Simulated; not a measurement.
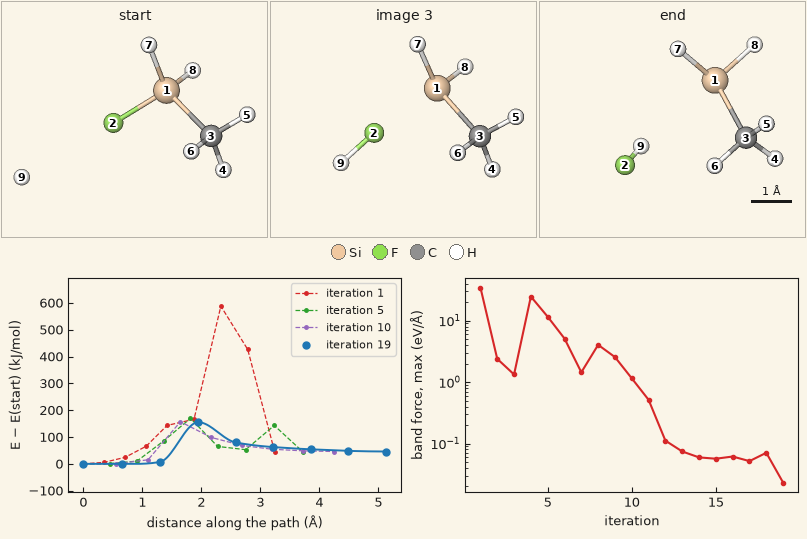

A search for the minimum-energy path of CH6FSi (multiplicity 2), made up of CH5FSi and H by the nudged elastic band. Images are numbered from 0 (start) to 8 (end). The plot follows the band through its iterations. The picture is a ball-and-stick view, seen at a tilt.

All numbers below come from UKS B3LYP-D4/def2-SVP. Run with 7 movable images; climbing image; force threshold 0.05 eV/Å; iteration limit 60; starting path through a guess of the saddle point.

Judge this run.

Answer. The result is final at these settings. The band converged in 19 iterations. The largest component of the band force went from 35 to 0.023 eV/Å. The climbing image converged on the top of the path. Its vibrational analysis gives one imaginary mode (1207i cm⁻¹), as a transition state must have. The first iteration put the highest image at 587.7 kJ/mol. The energy climbs by 155.2 kJ/mol to image 3 and then falls by 109.2 kJ/mol, so the end point sits at +46.0 kJ/mol.

Limits of the set-up: the start holds two separate molecules, 2.7 Å apart at their closest, whose relative position is a soft coordinate.

Cost: 4.2 min on 2 threads of Arm Neoverse V1, on a shared host, peak memory 0.2 GiB.
